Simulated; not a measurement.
# Surface bands of Ta(111), 9 layers, H below

Which states of Ta(111), 9 layers, H below live at the surface?

Program: an electronic-structure code. Level of theory: plane-wave DFT, PBE, built-in PAW, in the first sound run; inputs show where later runs differ. Results are calculated unless marked as measured.

### 1. Starting point

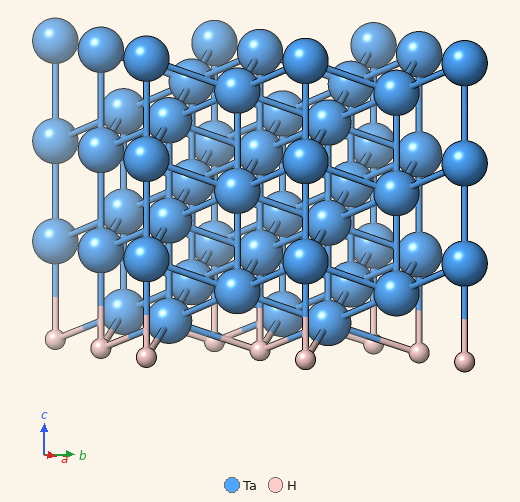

The cell as given, from the side, with the c axis up (tantalum blue, hydrogen pink). 2×2×1 cells are drawn. Some periodic images of atoms are drawn too.

The cell holds 10 atoms: 9 Ta and 1 H. Cell: a = 4.681 Å, b = 4.681 Å, c = 26.544 Å, α = 90.0°, β = 90.0°, γ = 60.0°. Vacuum lies along c.

Coordinates:

```cif
data_structure
_symmetry_space_group_name_H-M 'P 1'
_symmetry_Int_Tables_number 1
_cell_length_a 4.6810
_cell_length_b 4.6810
_cell_length_c 26.5441
_cell_angle_alpha 90.000
_cell_angle_beta 90.000
_cell_angle_gamma 60.000
_cell_volume 503.72
loop_
_atom_site_label
_atom_site_type_symbol
_atom_site_fract_x
_atom_site_fract_y
_atom_site_fract_z
_atom_site_occupancy
Ta1 Ta 0.33333 0.33333 0.37296 1
Ta2 Ta 0.66667 0.66667 0.40896 1
Ta3 Ta 0.00000 0.00000 0.44496 1
Ta4 Ta 0.33333 0.33333 0.48096 1
Ta5 Ta 0.66667 0.66667 0.51695 1
Ta6 Ta 0.00000 0.00000 0.55295 1
Ta7 Ta 0.33333 0.33333 0.58895 1
Ta8 Ta 0.66667 0.66667 0.62494 1
Ta9 Ta 0.00000 0.00000 0.66094 1
H10 H 0.00000 0.00000 0.33906 1
```

### 2. Relaxing the slab

The structure is relaxed first, because levels and dipoles at a surface follow the positions of the outer atoms.

input.yaml reads:

```yaml
crystal:
  lattice:
    - [4.6810468915, 0.0, 0.0]
    - [2.3405234457, 4.0539055243, 0.0]
    - [0.0, 0.0, 26.5441175641]
  atoms:
    - { symbol: Ta, position: [0.3333333333, 0.3333333333, 0.3729639901] }
    - { symbol: Ta, position: [0.6666666667, 0.6666666667, 0.4089612197] }
    - { symbol: Ta, position: [0.0, 0.0, 0.4449584494] }
    - { symbol: Ta, position: [0.3333333333, 0.3333333333, 0.480955679] }
    - { symbol: Ta, position: [0.6666666667, 0.6666666667, 0.5169529086] }
    - { symbol: Ta, position: [0.0, 0.0, 0.5529501383] }
    - { symbol: Ta, position: [0.3333333333, 0.3333333333, 0.5889473679] }
    - { symbol: Ta, position: [0.6666666667, 0.6666666667, 0.6249445976] }
    - { symbol: Ta, position: [0.0, 0.0, 0.6609418272] }
    - { symbol: H, position: [0.0, 0.0, 0.3390581728] }
kpoints:
  mp_grid: { grid: [12, 12, 1] }
hamiltonian:
  xc: pbe
scf:
  occupations: { method: fermi_dirac, width: 0.1 }
  convergence: { dr2_threshold: 1.0e-08 }
efield:
  axis: 3
  dipole_correction: true
  ramp_position: 0.97
  ramp_width: 0.06
relax:
  f_tol: 0.01
  max_steps: 60
  constraints: [{ sites: [2, 3, 4, 5] }]
output:
  write_potential: true
  write_density: true
  volumetric_format: npy
```

Started as:

```sh
$ dft run input.yaml --threads 4 --pin off --max-ram 6144MiB --backend cpu --events-out ev --progress --plain --runs-dir out
```

Numbers of over 12 decimals in the logs are rounded to 6 here.

What it wrote:

```text
Engine: dft, aarch64-unknown-linux-gnu
Pseudopotentials: kind: paw
Pseudopotential: Ta, paw, valence charge 13, recommended cutoff 420 eV (normal), Ta.paw
Pseudopotential: H, paw, valence charge 1, recommended cutoff 420 eV (normal), H.paw
Functional definition: PBE
  parameter kappa = 0.804
  parameter beta = 0.066725
  exchange = pbe_x(kappa = kappa, mu = beta*pi^2/3)
  correlation = pbe_c(beta = beta)
Crystal: 10 atoms, lattice volume = 503.715 Å³
Basis set: ecut = 420 eV, 9827 PW (Γ), exchange–correlation on 64×64×360 points (8 copies of the dense FFT grid, shifted against one another)
Bands: 71, of which v1, the nominal top of the filled ones, is band 59 counted from 1 (58 counted from 0)
Symmetry: 6 space group operations
Space group: P3m1 (ITA 156), of the structure as read, at distance tolerance 8.0e-5 Å
k-points: 19 of 144 (time reversal used)
Non-local potential: Ta, projectors of the file, l = 0: 3, l = 1: 2, l = 2: 2, l = 3: 1
Non-local potential: H, projectors of the file, l = 0: 2, l = 1: 1
PAW form: soft (Blöchl's): semilocal exchange-correlation on the pseudo side does not see the compensation charge
PAW one-centre angular grid: Ta, 590 points (default); XC on 64 Gauss nodes
PAW one-centre angular grid: H, 110 points (default); XC on 64 Gauss nodes
Initial density: superposition of atomic densities (neutral atoms: chi_scale 0, normalization atom), corrected by the library's trained network
Initial wavefunctions: pseudopotential atomic-orbital guess
Functional: x = pbe(κ = 0.804, μ = 0.219515), c = pbe(β = 0.066725)
SCF iter   1: F=—  HF=-89398.431691 eV  |F-HF|=—  |Δ(HF+E_count)|=         —  Δρ=6.60e-3  dr2=5.43e0  ethr=1.77e-3  p=0.011 e·Å  D=3.95e-3 V/Å  ΔV_dip=-0.10 eV  dr2_dipole=2.45e0  V_vac-E_F(+/−)=3.98/4.08 eV  ⟨swp⟩=10.8  Hψ=6466  notcnv=0
efield: sawtooth ramp at fractional position 0.9700 (set: `efield.ramp_position`, or a place that a band, a saddle search or an elastic batch's reference lends), width 0.0600; the density the first Hamiltonian is built on has a dipole p = 0.011 e·Å; the dipole correction subtracts the counter field D = 3.95e-3 V/Å, which shifts the + side's vacuum level by -0.10 eV against the − side's; the planar-averaged density in the ramp window peaks in size at 1.4e-5 e/Å³
preconditioner: auto → LDOS  [metal: Δε(μ)=0.019 eV  Ē_g=3.390 eV  σ=0.100 eV  W_gap=0.05  n_scr=96 (ndim 8)  ℏωp=11.2 eV  f_vac=0.570  D(μ)=12.72/eV (n_scr^D=96)  β→1.0]
SCF iter   2: F=—  HF=-89398.354185 eV  |F-HF|=—  |Δ(HF+E_count)|=   7.75e-2  Δρ=1.64e-3  dr2=5.66e-2  ethr=1.77e-3  p=0.067 e·Å  D=2.41e-2 V/Å  ΔV_dip=-0.64 eV  dr2_dipole=1.74e-2  V_vac-E_F(+/−)=3.55/4.19 eV  ⟨swp⟩=2.2  Hψ=1605  notcnv=0
SCF iter   3: F=—  HF=-89398.351604 eV  |F-HF|=—  |Δ(HF+E_count)|=   2.58e-3  Δρ=6.14e-4  dr2=9.50e-3  ethr=4.80e-5  p=0.063 e·Å  D=2.28e-2 V/Å  ΔV_dip=-0.60 eV  dr2_dipole=3.00e-3  V_vac-E_F(+/−)=3.55/4.15 eV  ⟨swp⟩=2.0  Hψ=2057  notcnv=0
SCF iter   4: F=—  HF=-89398.351092 eV  |F-HF|=—  |Δ(HF+E_count)|=   5.12e-4  Δρ=1.46e-4  dr2=3.56e-4  ethr=8.05e-6  p=0.067 e·Å  D=2.39e-2 V/Å  ΔV_dip=-0.64 eV  dr2_dipole=2.71e-5  V_vac-E_F(+/−)=3.52/4.15 eV  ⟨swp⟩=2.2  Hψ=1688  notcnv=0
SCF iter   5: F=—  HF=-89398.351119 eV  |F-HF|=—  |Δ(HF+E_count)|=   2.66e-5  Δρ=5.79e-5  dr2=5.88e-5  ethr=3.02e-7  p=0.068 e·Å  D=2.43e-2 V/Å  ΔV_dip=-0.65 eV  dr2_dipole=6.27e-7  V_vac-E_F(+/−)=3.50/4.14 eV  ⟨swp⟩=3.4  Hψ=2784  notcnv=0
SCF iter   6: F=—  HF=-89398.351122 eV  |F-HF|=—  |Δ(HF+E_count)|=   3.20e-6  Δρ=1.55e-5  dr2=3.30e-6  ethr=4.98e-8  p=0.068 e·Å  D=2.45e-2 V/Å  ΔV_dip=-0.65 eV  dr2_dipole=1.99e-8  V_vac-E_F(+/−)=3.49/4.14 eV  ⟨swp⟩=2.1  Hψ=2313  notcnv=0
SCF iter   7: F=—  HF=-89398.351375 eV  |F-HF|=—  |Δ(HF+E_count)|=   2.52e-4  Δρ=4.92e-6  dr2=3.97e-7  ethr=2.80e-9  p=0.068 e·Å  D=2.45e-2 V/Å  ΔV_dip=-0.65 eV  dr2_dipole=3.87e-8  V_vac-E_F(+/−)=3.49/4.14 eV  ⟨swp⟩=2.3  Hψ=2094  notcnv=0
SCF iter   8: F=—  HF=-89398.351375 eV  |F-HF|=—  |Δ(HF+E_count)|=   1.47e-7  Δρ=1.86e-6  dr2=4.31e-8  ethr=3.36e-10  p=0.068 e·Å  D=2.45e-2 V/Å  ΔV_dip=-0.65 eV  dr2_dipole=2.93e-11  V_vac-E_F(+/−)=3.49/4.14 eV  ⟨swp⟩=2.4  Hψ=2328  notcnv=0
SCF iter   9: F=-89398.351375 eV  HF=-89398.351375 eV  |F-HF|=5.25e-9  |Δ(HF+E_count)|=   4.28e-8  Δρ=5.16e-7  dr2=2.83e-9  ethr=8.47e-12  p=0.068 e·Å  D=2.45e-2 V/Å  ΔV_dip=-0.65 eV  dr2_dipole=8.37e-11  V_vac-E_F(+/−)=3.49/4.14 eV  ⟨swp⟩=11.1  Hψ=10113  notcnv=0
SCF 1 converged in 9 iterations: F = -89398.351375 eV  dr2 = 2.83e-9
  greatest PAW one-centre occupation: 1.000 electrons in one spin orbital (limit 2), on the Ta atom at site 7 (counted from 0), in its partial waves of l = 0
relax step   1: F+E_penalty+E_count = -89398.35137474 eV  Δ(F+E_penalty+E_count) = +0.000e0 eV  max|allowed force component| = 1.940e0 eV/Å  Δτ_max = 0.0000 Å  (9 SCF iters, accepted)
Initial density: handed on by an earlier stage of this run
Initial wavefunctions: those handed on with the density
iter 1 solved again at ethr=5.90e-4 eV; its pass at ethr=3.10e-3 eV (dr2=6.96e-1 eV) is discarded
SCF iter   1: F=—  HF=-89399.124931 eV  |F-HF|=—  |Δ(HF+E_count)|=         —  Δρ=8.62e-3  dr2=8.18e-1  ethr=5.90e-4  p=0.068 e·Å  D=2.45e-2 V/Å  ΔV_dip=-0.65 eV  dr2_dipole=1.24e-1  V_vac-E_F(+/−)=3.55/4.20 eV  ⟨swp⟩=1.9  Hψ=4857  notcnv=0
efield: sawtooth ramp at fractional position 0.9700 (set: `efield.ramp_position`, or a place that a band, a saddle search or an elastic batch's reference lends), width 0.0600; the density the first Hamiltonian is built on has a dipole p = 0.068 e·Å; the dipole correction subtracts the counter field D = 2.45e-2 V/Å, which shifts the + side's vacuum level by -0.65 eV against the − side's; the planar-averaged density in the ramp window peaks in size at 1.9e-6 e/Å³
eigensolver tolerance schedule calibrated: the retry pair's looser diagonalisation under-reported the residual by θ = 0.15 (0.21/decade); ethr = c·dr2/N_el runs at the constant in force after the calibration composes with the one it found (an armed cap, an earlier calibration), c = 2.3e-2
preconditioner: auto → LDOS  [metal: Δε(μ)=0.025 eV  Ē_g=3.565 eV  σ=0.100 eV  W_gap=0.06  n_scr=96 (ndim 8)  ℏωp=11.2 eV  f_vac=0.587  D(μ)=12.76/eV (n_scr^D=96)  β→1.0]
SCF iter   2: F=—  HF=-89399.067037 eV  |F-HF|=—  |Δ(HF+E_count)|=   5.79e-2  Δρ=4.28e-3  dr2=2.35e-1  ethr=1.63e-4  p=0.062 e·Å  D=2.24e-2 V/Å  ΔV_dip=-0.60 eV  dr2_dipole=5.20e-3  V_vac-E_F(+/−)=3.55/4.15 eV  ⟨swp⟩=3.3  Hψ=3270  notcnv=0
[...]
SCF iter   9: F=-89399.287848 eV  HF=-89399.287848 eV  |F-HF|=4.87e-9  |Δ(HF+E_count)|=   6.12e-8  Δρ=6.00e-7  dr2=4.59e-9  ethr=8.47e-12  p=0.026 e·Å  D=9.47e-3 V/Å  ΔV_dip=-0.25 eV  dr2_dipole=4.04e-11  V_vac-E_F(+/−)=3.78/4.03 eV  ⟨swp⟩=11.0  Hψ=10255  notcnv=0
SCF 3 converged in 9 iterations: F = -89399.287848 eV  dr2 = 4.59e-9
relax step   3: F+E_penalty+E_count = -89399.28784789 eV  Δ(F+E_penalty+E_count) = -2.594e-1 eV  max|allowed force component| = 1.186e0 eV/Å  Δτ_max = 0.1950 Å  (9 SCF iters, accepted)
[...]
relax step   4: F+E_penalty+E_count = -89399.51962129 eV  Δ(F+E_penalty+E_count) = -2.318e-1 eV  max|allowed force component| = 1.087e0 eV/Å  Δτ_max = 0.1928 Å  (9 SCF iters, accepted)
[...]
relax step   5: F+E_penalty+E_count = -89399.70408169 eV  Δ(F+E_penalty+E_count) = -1.845e-1 eV  max|allowed force component| = 6.794e-1 eV/Å  Δτ_max = 0.1950 Å  (9 SCF iters, accepted)
[...]
relax step   6: F+E_penalty+E_count = -89399.75743745 eV  Δ(F+E_penalty+E_count) = -5.336e-2 eV  max|allowed force component| = 2.992e-1 eV/Å  Δτ_max = 0.1950 Å  (9 SCF iters, accepted)
[...]
relax step   7: F+E_penalty+E_count = -89399.76385020 eV  Δ(F+E_penalty+E_count) = -6.413e-3 eV  max|allowed force component| = 1.278e-2 eV/Å  Δτ_max = 0.0460 Å  (8 SCF iters, accepted)
SCF iter   1: F=—  HF=-89399.763625 eV  |F-HF|=—  |Δ(HF+E_count)|=         —  Δρ=7.82e-5  dr2=1.68e-4  ethr=2.02e-7  p=-0.007 e·Å  D=-2.49e-3 V/Å  ΔV_dip=0.07 eV  dr2_dipole=5.33e-5  V_vac-E_F(+/−)=3.79/3.72 eV  ⟨swp⟩=2.0  Hψ=2216  notcnv=0
efield: sawtooth ramp at fractional position 0.9700 (set: `efield.ramp_position`, or a place that a band, a saddle search or an elastic batch's reference lends), width 0.0600; the density the first Hamiltonian is built on has a dipole p = -0.007 e·Å; the dipole correction subtracts the counter field D = -2.49e-3 V/Å, which shifts the + side's vacuum level by +0.07 eV against the − side's; the planar-averaged density in the ramp window peaks in size at 3.1e-6 e/Å³
preconditioner: auto → LDOS  [metal: Δε(μ)=0.002 eV  Ē_g=3.667 eV  σ=0.100 eV  W_gap=0.01  n_scr=96 (ndim 8)  ℏωp=11.2 eV  f_vac=0.596  D(μ)=11.84/eV (n_scr^D=82)  β→1.0]
SCF iter   2: F=—  HF=-89399.763612 eV  |F-HF|=—  |Δ(HF+E_count)|=   1.28e-5  Δρ=2.80e-5  dr2=1.14e-5  ethr=1.42e-7  p=-0.007 e·Å  D=-2.59e-3 V/Å  ΔV_dip=0.07 eV  dr2_dipole=4.82e-8  V_vac-E_F(+/−)=3.79/3.72 eV  ⟨swp⟩=1.8  Hψ=1686  notcnv=0
SCF iter   3: F=—  HF=-89399.763626 eV  |F-HF|=—  |Δ(HF+E_count)|=   1.36e-5  Δρ=9.96e-6  dr2=2.08e-6  ethr=9.63e-9  p=-0.007 e·Å  D=-2.58e-3 V/Å  ΔV_dip=0.07 eV  dr2_dipole=3.54e-7  V_vac-E_F(+/−)=3.79/3.72 eV  ⟨swp⟩=3.0  Hψ=2794  notcnv=0
SCF iter   4: F=—  HF=-89399.763871 eV  |F-HF|=—  |Δ(HF+E_count)|=   2.45e-4  Δρ=3.00e-6  dr2=1.88e-7  ethr=1.77e-9  p=-0.007 e·Å  D=-2.59e-3 V/Å  ΔV_dip=0.07 eV  dr2_dipole=3.14e-8  V_vac-E_F(+/−)=3.79/3.72 eV  ⟨swp⟩=2.2  Hψ=1865  notcnv=0
SCF iter   5: F=—  HF=-89399.763871 eV  |F-HF|=—  |Δ(HF+E_count)|=   3.75e-8  Δρ=8.73e-7  dr2=1.03e-8  ethr=1.59e-10  p=-0.007 e·Å  D=-2.60e-3 V/Å  ΔV_dip=0.07 eV  dr2_dipole=1.20e-9  V_vac-E_F(+/−)=3.79/3.72 eV  ⟨swp⟩=1.9  Hψ=1705  notcnv=0
SCF iter   6: F=-89399.763871 eV  HF=-89399.763871 eV  |F-HF|=5.01e-9  |Δ(HF+E_count)|=   2.08e-8  Δρ=2.91e-7  dr2=1.17e-9  ethr=8.47e-12  p=-0.007 e·Å  D=-2.60e-3 V/Å  ΔV_dip=0.07 eV  dr2_dipole=2.86e-11  V_vac-E_F(+/−)=3.79/3.72 eV  ⟨swp⟩=10.3  Hψ=9462  notcnv=0
SCF 8 converged in 6 iterations: F = -89399.763871 eV  dr2 = 1.17e-9
relax step   8: F+E_penalty+E_count = -89399.76387103 eV  Δ(F+E_penalty+E_count) = -2.083e-5 eV  max|allowed force component| = 2.902e-3 eV/Å  Δτ_max = 0.0020 Å  (6 SCF iters, accepted)
NSCF: frozen V_eff on 19 k-points
the band table was solved once a step of the walk had ended and its energy, with any forces and stress, was formed, with the checks that follow a solve (6581 applications of the Hamiltonian). They found nothing against the state; the energy, forces and stress were not computed again (output.eigenvalues in the input reference)
WARN: The output density's exchange-correlation potential varies sharply where the density is thin. Do not read a vacuum level from v_tot or v_xc, or from such a field of the output density. On a cell that repeats whose density bears no net charge and no dipole along the vacuum's axis use v_es (v_loc + v_h of the components); under efield.dipole_correction with no amplitude use v_es + v_field, which holds any externa [...]
SCF converged after 6 iterations
Free energy (F): -89399.763871 eV
Harris-Foulkes:  -89399.763871 eV  (|F-HF|=5.01e-9)
Internal energy: -89399.379626 eV  (E = F + TS)
E sigma→0 (E₀):  -89399.571749 eV
Entropy (-TS):   -0.384245 eV (-38.424 meV/atom)
Fermi energy:    3.628614 eV
Dipole field:    D = -0.002594 V/Å  (p = -0.007221 e·Å, saw-weighted, corrected)
Work function:   Φ+ = 3.7908 eV   Φ− = 3.7219 eV
Levels:          The Fermi level and band energies are counted from a zero that moves with the ramp; work functions are not
--- Per-component energies (eV) ---
  E_band       = -2704.553914
  E_kinetic    = 3301.350337
  E_local      = -142875.339040  (includes V_loc(G=0)·N_el)
  E_nonlocal   = 139.933525
  E_hartree    = 69793.053955
  E_xc         = -1968.630943
  E_vxc        = -1839.400185  (∫ρ·V_xc dr)
  E_paw        = -75570.647791  (= ΣΔE_a)
  E_vpaw       = -1017.334174  (= ΣTr[D̂ρ^β])
  E_aug_tail   = 0.000314  (compensation charges beyond the density's cutoff)
  E_efield     = 0.000009  (sawtooth field / dipole correction)
  E_vefield    = 0.133879  (∫n·V_field dr)
  E_ewald      = 57780.900007
  E_smearing   = -0.384245  (= −TS)
  E_closure    = 0.000000  (closes the sum)
  Σ components = -89399.763871   (vs F -89399.763871, Δ=0.00e0)
--- Forces (eV/Å), atoms counted from 1 ---
  atom   1  Ta     0.00000000     0.00000000     0.00178181
  atom   2  Ta    -0.00000000     0.00000000    -0.00290191
  atom   3  Ta    -0.00000000     0.00000000    -0.97507482
  atom   4  Ta     0.00000000    -0.00000000     1.05711805
  atom   5  Ta    -0.00000000    -0.00000000     0.02437001
  atom   6  Ta    -0.00000000     0.00000000    -0.10441849
  atom   7  Ta     0.00000000     0.00000000    -0.00189822
  atom   8  Ta     0.00000000     0.00000000     0.00191601
  atom   9  Ta    -0.00000000     0.00000000    -0.00132801
  atom  10  H      0.00000000     0.00000000     0.00042821
  max |Σ_I F_I| component: 7.37e-6 eV/Å
--- Band table (eV; the first three rows and the last of 19) ---
  k-point 0: bands = [... 55 lower, 2.8335, 2.8335, 3.3772, 3.6292, 3.6292, 3.6543, 4.0796, 4.0796, ... 8 higher]
  k-point 1: bands = [... 55 lower, 2.8823, 2.9163, 3.4156, 3.6354, 3.6748, 3.7091, 4.0731, 4.1896, ... 8 higher]
  k-point 2: bands = [... 55 lower, 3.1135, 3.2103, 3.4861, 3.6499, 3.7161, 3.8599, 4.0837, 4.4442, ... 8 higher]
  k-point 18: bands = [... 55 lower, 3.1330, 3.2843, 3.3851, 3.4619, 3.5078, 3.6270, 3.7861, 3.8560, ... 8 higher]
--- Relaxed structure (8 steps of the walk, 8 accepted, 0 SCFs on fresh bases) ---
  F+E_penalty+E_count = -89399.76387103 eV   max|allowed force component| = 2.902e-3 eV/Å
  atoms:
    - { symbol: Ta, position: [0.333333, 0.333333, 0.383710] }
    - { symbol: Ta, position: [0.666667, 0.666667, 0.412863] }
    - { symbol: Ta, position: [0.0, 0.0, 0.444958] }
    - { symbol: Ta, position: [0.333333, 0.333333, 0.480956] }
    - { symbol: Ta, position: [0.666667, 0.666667, 0.5169529086] }
    - { symbol: Ta, position: [0.0, 0.0, 0.552950] }
    - { symbol: Ta, position: [0.333333, 0.333333, 0.593323] }
    - { symbol: Ta, position: [0.666667, 0.666667, 0.622221] }
    - { symbol: Ta, position: [-3.965470907200753e-18, 1.982735453600377e-18, 0.651494] }
    - { symbol: H, position: [1.3651871275299722e-17, -6.82593563764986e-18, 0.371585] }
```

The job ended after 2 min (4 threads of Arm Neoverse V2, shared host; peak memory 1.3 GiB).

Step by step:

| step | energy less that of the first step (eV) | largest force component (eV/Å) |
| --- | --- | --- |
| 1 | 0.0000 | 1.9398 |
| 2 | -0.6771 | 1.1290 |
| 3 | -0.9365 | 1.1865 |
| 4 | -1.1682 | 1.0866 |
| 5 | -1.3527 | 0.6794 |
| 6 | -1.4061 | 0.2992 |
| 7 | -1.4125 | 0.0128 |
| 8 | -1.4125 | 0.0029 |

Forces are held to the 6 operations that the run works with; a distortion that breaks them can't arise in this run.

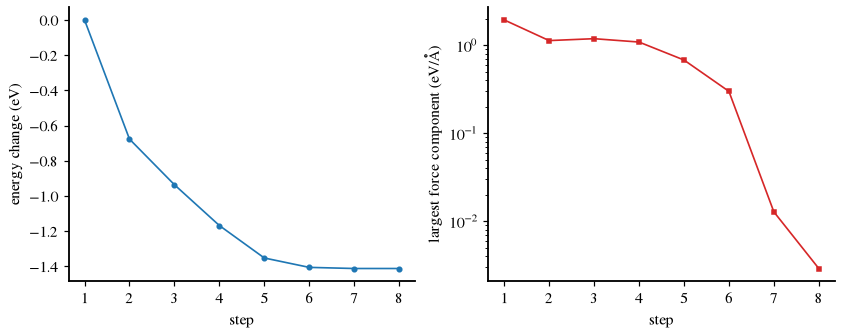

Energy and largest force along the relaxation.

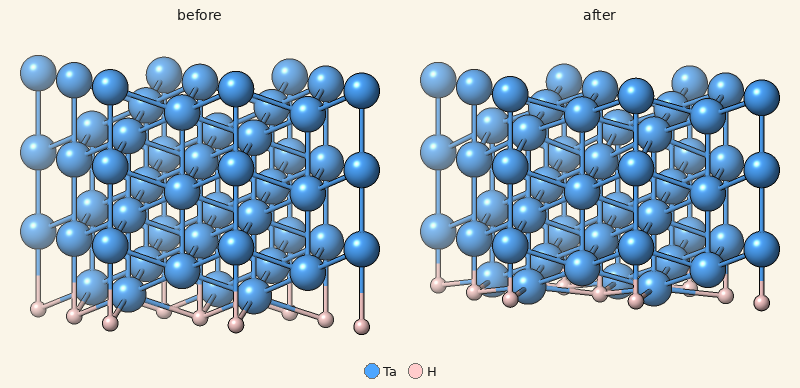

Before and after, at one scale.

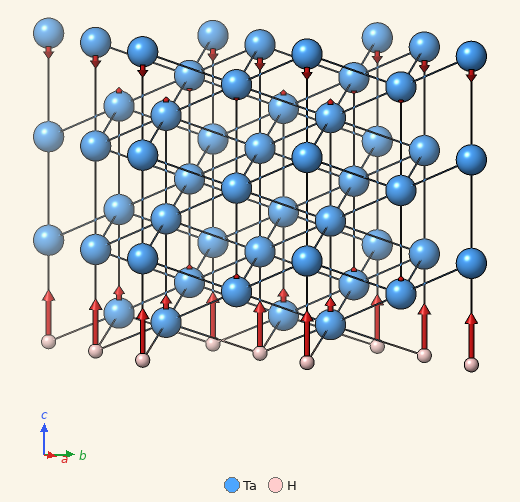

Displacements in the relaxation, exaggerated; the longest in the cell stands for 0.86 Å. 2×2×1 cells are drawn. Some periodic images of atoms are drawn too.

The atoms that moved most (Å):

| atom | dx | dy | dz | length |
| --- | --- | --- | --- | --- |
| H10 | 0.000 | 0.000 | 0.863 | 0.863 |
| Ta1 | 0.000 | 0.000 | 0.285 | 0.285 |
| Ta9 | 0.000 | 0.000 | -0.251 | 0.251 |
| Ta7 | 0.000 | 0.000 | 0.116 | 0.116 |
| Ta2 | 0.000 | 0.000 | 0.104 | 0.104 |
| Ta8 | 0.000 | 0.000 | -0.072 | 0.072 |

Numbers from this step:

- energy at zero smearing: -89399.5717 eV
- work function, upper face: 3.791 eV
- work function, lower face: 3.722 eV
- dipole along the normal: -0.007221 e·Å
- step between the vacuum levels: 0.06886 eV

The relaxation took 8 steps and lowered the energy by 1.4 eV; the largest force on the free atoms ends at 0.0029 eV/Å.

The work function of the upper face is 3.79 eV.

[end of part 1 of 3]

[Logs are printed without paths, hosts, clocks, repeated set-up lines and the standing remarks that a program may print on its own settings, such as how far it seeks lower states.]

[Hosts, paths, dates, database ids (printed as entryN), source tags and the programs' standing remarks are cut or masked in the printed files.]

[Maps of the electrostatic potential energy from the program leave out the sawtooth potential of an applied field or a dipole correction, so their vacuum need not be flat; planar profiles and work functions include it.]
